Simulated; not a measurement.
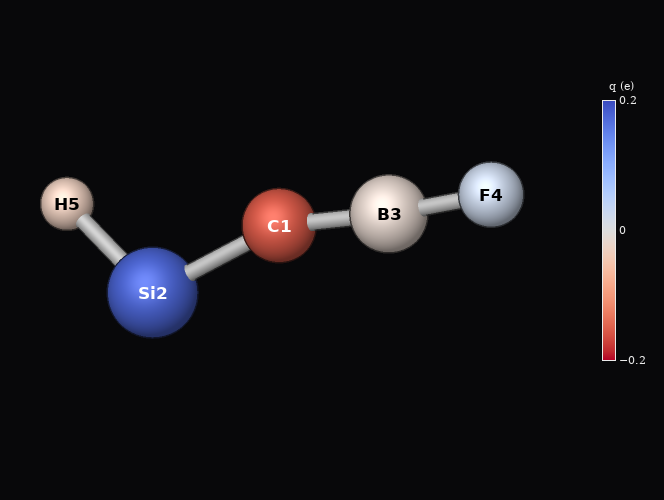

Atoms are coloured by their Mulliken charges. State: neutral, doublet. The geometry was computed by an optimisation with PBE-D4/def2-SVP. No frequency run is at hand to confirm it as a minimum. Level of theory: UKS PBE-D4/def2-SVP.

List the Mulliken charges.

```
atom  value (e)
  C1      −0.15
 Si2       0.18
  B3      −0.02
  F4       0.02
  H5      −0.03
```

Mulliken values depend strongly on the basis set and can even reverse the polarity of a bond.

Cost: the run behind this (5 atoms in its input) took 22 s of wall time on 2 threads of Arm Neoverse V2. The host was shared, so the time is rough. The program was a development build.
